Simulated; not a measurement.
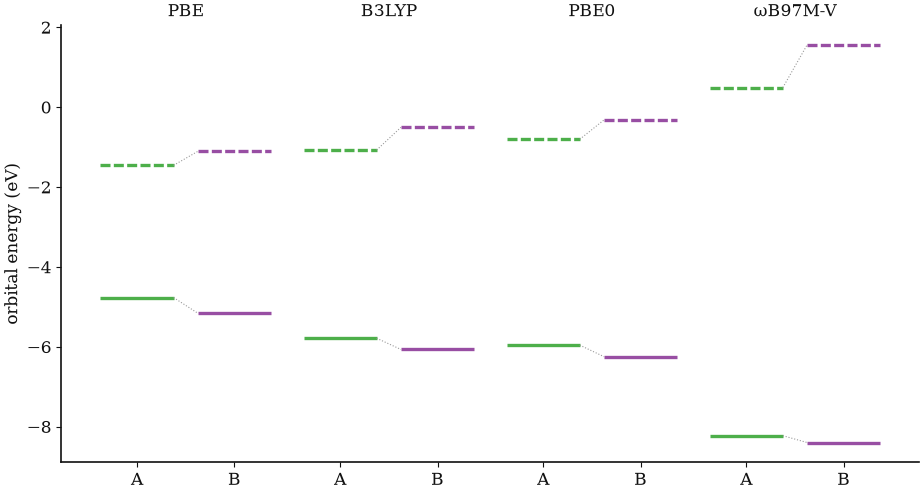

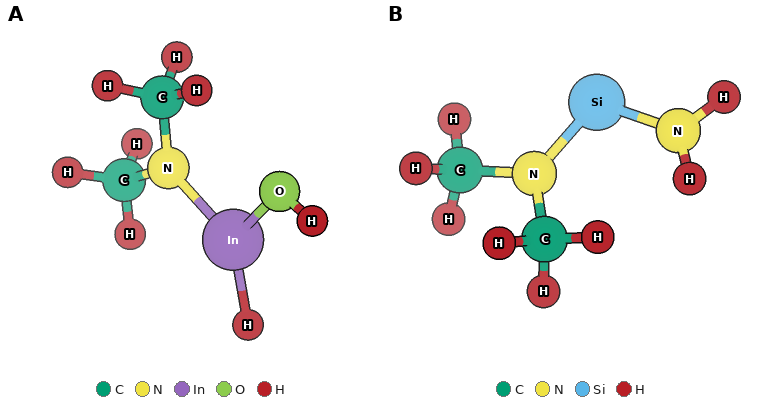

One change: A, C₂H₈InNO (SMILES C[N](C)[InH][OH]), becomes B, C₂H₈N₂Si (SMILES CN(C)[Si]N). InH₂O (bound through In) on N is replaced by SiNH₂ (bound through Si). HOMO (solid) and LUMO (dashed) computed in def2-TZVPP at PBE0-D4/def2-TZVP geometries, both minima by their frequencies, gas phase. Empty levels above zero depend strongly on the basis.

What does the change do to HOMO and LUMO?

Answer. PBE: the HOMO falls by 0.39 eV, the LUMO rises by 0.35 eV, and the separation goes from 3.31 to 4.06 eV. B3LYP: the HOMO falls by 0.28 eV, the LUMO rises by 0.57 eV, and the separation goes from 4.71 to 5.57 eV. PBE0: the HOMO falls by 0.29 eV, the LUMO rises by 0.49 eV, and the separation goes from 5.15 to 5.93 eV. ωB97M-V: the HOMO falls by 0.17 eV, the LUMO rises by 1.07 eV, and the separation goes from 8.72 to 9.96 eV.

Do the functionals agree on the effect?

Answer. They agree on the direction for both levels; the HOMO shift lies between −0.39 and −0.17 eV and the LUMO shift between 0.35 and 1.07 eV, while the separations themselves differ by up to 5.9 eV between functionals.

Known limits of this run: core potentials past krypton; spin-orbit coupling is left out, and with In it can shift these values; one conformer of each flexible molecule.
